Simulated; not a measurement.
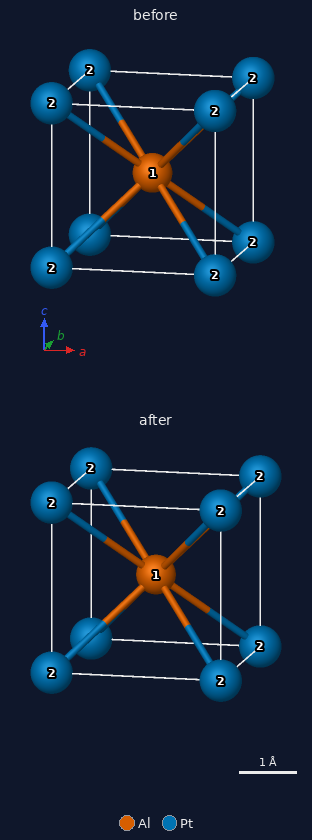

The structure of a crystal of AlPt (a generated structure, set up in Pm-3m) (coarse preliminary run) before (top) and after (bottom) a relaxation, at one scale.

Style: ball-and-stick. Shown: the cell of the calculation, slightly off an axis.

All numbers below come from an electronic-structure code, DFT PBE, scalar-relativistic, plane waves, PAW.

The input:
```yaml
crystal:
  lattice:
    - [2.98747029, 0.0, 0.0]
    - [0.0, 2.98747029, 0.0]
    - [0.0, 0.0, 2.98747029]
  atoms:
    - { symbol: Al, position: [0.5, 0.5, 0.5] }
    - { symbol: Pt, position: [0.0, 0.0, 0.0] }
basis:
  ecutwfc: 420
kpoints:
  mp_grid: { grid: [6, 6, 6] }
hamiltonian:
  xc: pbe
scf:
  occupations: { method: gaussian, width: 0.1 }
  lower_state_search: "off"
output:
  forces: true
  stress: true
  eigenvalues: true
relax:
  adjacent_minimum: "off"
  f_tol: 0.04
  max_steps: 70
  cell: { stress_tol: 0.4 }
```

Command:
```bash
dft run input.yaml --threads 1 --pin off --max-ram 2560MiB --backend cpu --events-out ev --progress --plain --runs-dir out
```

Describe what moved and what it gained.

Answer. The atoms keep their places relative to the cell (all moves are under 0.005 Å). Cell: a = b = c 2.987 → 3.091 Å (+3.5 %). Volume +10.8 %. Some distances before and after: Al1–Pt2 2.587 → 2.677 Å. The space group stays Pm-3m (No. 221). Over 3 accepted moves (4 points after the start) the energy falls by 99.2 meV per atom. All forces vanish by symmetry, so only the cell relaxes. Pressure: 24.21 GPa at the start and 0.12 GPa at the end. The SCF was repeated once at an unchanged geometry on a basis and grid sized afresh for the cell, which shifted the energy by 0.8 meV per atom at most.

Cost: the PBE cell relaxation behind this (2 atoms in its input) took 7.5 s of wall time on one thread of Intel Xeon at 2.5 GHz (Skylake/Cascade Lake), with a peak memory of 0.31 GiB. The host was shared with other jobs. The program was a development build.
